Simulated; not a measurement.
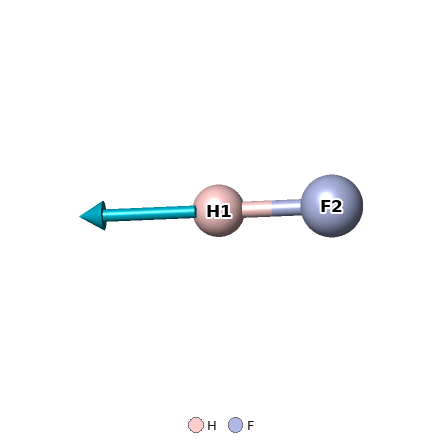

The arrows show one normal mode. Harmonic vibrations computed with RKS PBE0-D4/def2-TZVP at a stationary point of the same level.

Question: What kind of motion is it?

Answer: Mostly F–H stretching.

Question: Estimate its harmonic wavenumber.

Answer: 4154 cm⁻¹; it is mode 1 of 1 counted from the lowest.

The PBE0-D4/def2-TZVP vibrational analysis behind this (2 atoms in its input) took 1.9 s (wall time) on 8 threads of Intel Xeon at 2.5 GHz. The host was shared with other jobs. The program was a development build.
